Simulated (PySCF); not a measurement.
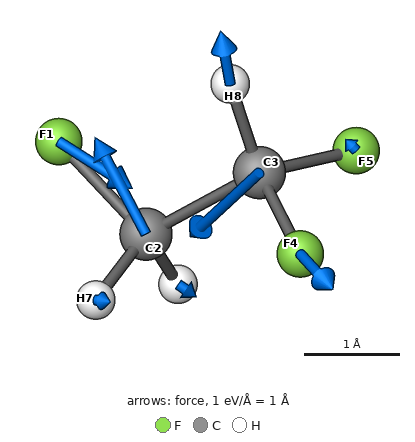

Starting geometry of C2H3F3 with the computed forces as blue arrows. The picture is a ball-and-stick view, seen at a tilt.

The start comes from GFN2-xTB. Its atoms were then displaced at random by about 0.01 Å.

All numbers below come from PBE0-D3(BJ)/def2-SVP geometry optimisation, gas phase (PySCF 2.14.0, density-fitted response routines). 

Is this structure relaxed? If not, where do the atoms go?

It isn't relaxed: the largest force vector, on a C atom, is 1.55 eV/Å. The final displacements have little in common with the starting forces (cosine between the two patterns 0.11). An F atom moves most after the best rigid fit: 0.32 Å. Largest moves by element: F 0.32 Å, H 0.29 Å, C 0.04 Å. Among the contacts that change: C–C 1.544 → 1.510 Å, C–F 1.396 → 1.363 Å, C–F 1.331 → 1.351 Å, C–H 1.086 → 1.105 Å. Bond angles that change, for instance: F–C–H 107.3° → 110.0°, F–C–H 107.7° → 110.2°, C–C–H 110.1° → 112.3°. Among other motions, groups turn about C–C by about 30°. After 8 geometry steps the energy has fallen by 2.61 kcal/mol.

Time and hardware: the PBE0-D3(BJ)/def2-SVP geometry optimisation behind this (8 atoms in its input) took 17 s on one thread of Arm Neoverse V1, with a peak memory of 0.35 GiB. The host was shared with other jobs.
